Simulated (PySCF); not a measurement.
**C7H14 (SMILES C=C(C)CC(C)C): density, localisation and related maps**

The calculation's input:

```
{"job": {"kind": "nmr", "xc": "PBE0", "basis": "pcSseg-1"}, "charge": 0, "multiplicity": 1}
C      1.489443     1.948590    -0.253319
C      1.315830     0.666680     0.026156
C      2.259136    -0.387876    -0.469668
C      0.165898     0.182599     0.864822
C     -0.849182    -0.661300     0.076799
C     -1.943760    -1.168316     1.012639
C     -1.455499     0.151382    -1.063361
H      0.812093     2.705998     0.103307
H      2.316847     2.295385    -0.849869
H      1.758017    -1.044785    -1.180011
H      3.116944     0.060369    -0.964257
H      2.612115    -1.002179     0.357967
H     -0.354381     1.039302     1.297972
H      0.558790    -0.423694     1.686169
H     -0.331791    -1.528548    -0.346461
H     -1.518532    -1.766531     1.815869
H     -2.655324    -1.785086     0.467960
H     -2.482485    -0.332639     1.454765
H     -2.164296    -0.452169    -1.626331
H     -1.978856     1.020357    -0.669975
H     -0.679926     0.499407    -1.741641
```

Run with:

```sh
OMP_NUM_THREADS=1 python probes_run.py task.json out
```

Geometry: GFN2-xTB.

The calculation used PBE0/pcSseg-1, SCF density, gas phase, non-relativistic (PySCF).

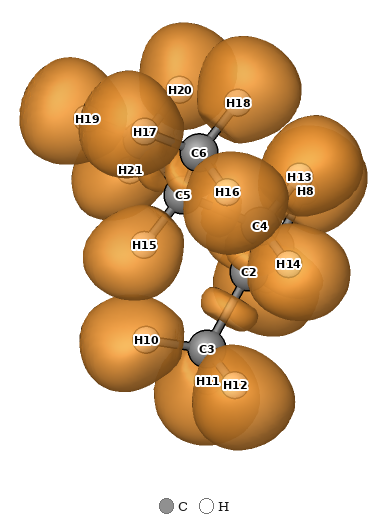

Figure 1. Isosurface of the ELF at 0.8 (orange), seen at an oblique angle. Only the valence region is drawn (cores and ρ < 0.01 e/Å³ removed).

Identify the bonds, lone pairs and shells in this picture.

Answer. The surface consists of six regions between bonded C–C atoms (shared pairs) and 14 regions around hydrogen nuclei.


C–C (1.32 Å): the ELF peaks at about 0.95 between the atoms; a short, multiple covalent bond. C–H (1.08 Å): the ELF climbs to about 1 towards the hydrogen, as it does in any bond to H; an ordinary covalent bond to hydrogen.

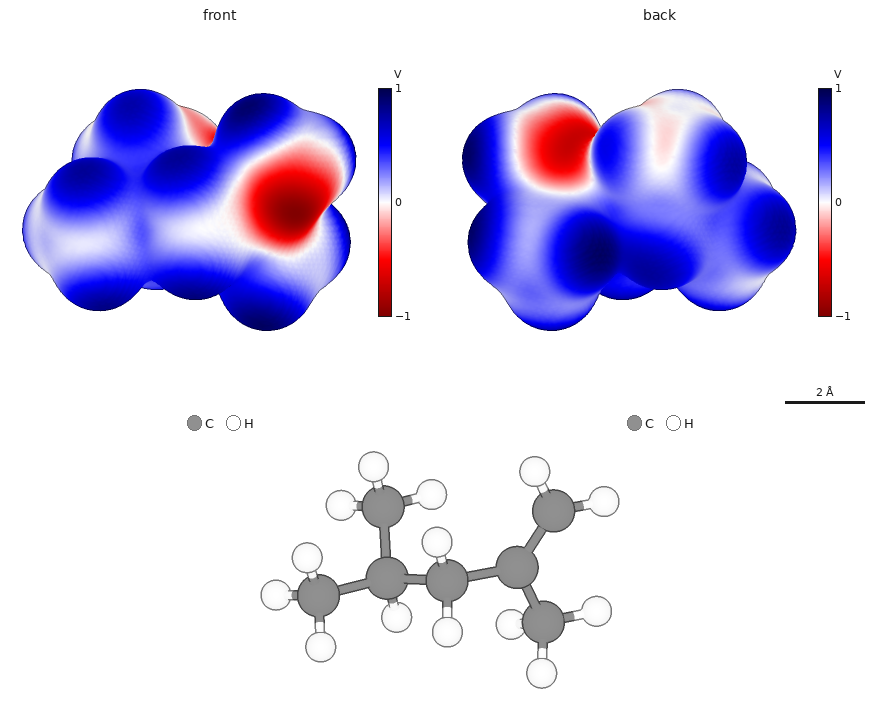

Figure 2. The molecular electrostatic potential painted on the density surface at 0.004 e/bohr³, seen from the front and from behind; the colour scale runs from red (negative) to blue (positive). The bare structure is drawn below in the same view.

Which sites attract a positive test charge, and which a negative one?

Answer. A positive charge is drawn to the negative regions and a negative charge to the positive ones. The most negative region (about −0.9 V) lies over the π face of C1 and C2, the most positive (about +0.9 V) over the H atoms.

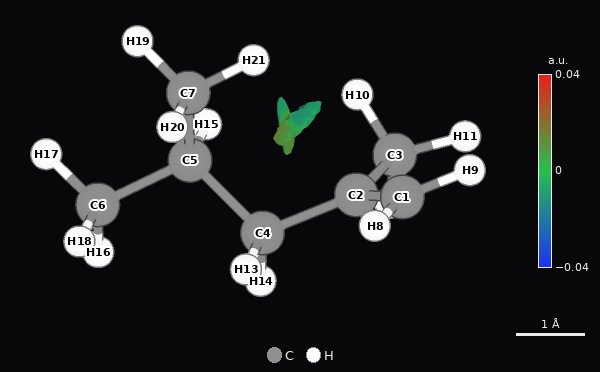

Figure 3. Non-covalent interaction (NCI) plot: the surface where the reduced density gradient is 0.5, for densities under 0.05 a.u., coloured by sign(λ₂)ρ; seen from one side.

Identify the weak interactions.

Answer. Between H21 and C7 on one side and C2 and C4 on the other: a weak contact, attractive (blue-green) on one side and crowded (olive to red) on the other; near H15, H10 and C3: mostly steric crowding (olive to red).

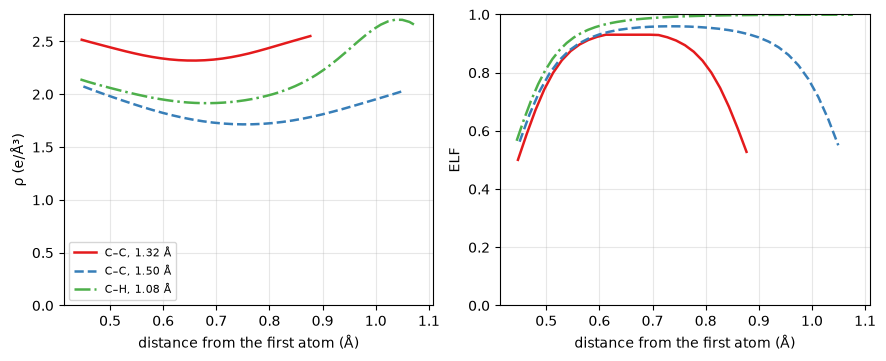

Figure 4. Electron density and electron localisation function along straight lines between neighbouring atoms. The curves leave out the atomic cores.

What can be read from the curves?

Answer. C–C (1.32 Å): the density is about 2.3 e/Å³ at the midpoint; the ELF peaks at about 0.95 between the atoms: a multiple bond.
C–C (1.50 Å): ρ is about 1.7 e/Å³ halfway; the ELF peaks at about 0.95 between the atoms, as expected for a covalent bond.
C–H (1.08 Å): the density is about 2 e/Å³ at the midpoint; the ELF climbs to about 1 towards the hydrogen; a covalent bond by its length.

Run time: the PBE0/pcSseg-1 NMR shielding run behind this (21 atoms in its input) took 53 s of wall time on one thread of Intel Xeon Platinum 8259CL, with a peak memory of 0.93 GiB. The host was shared with other jobs.
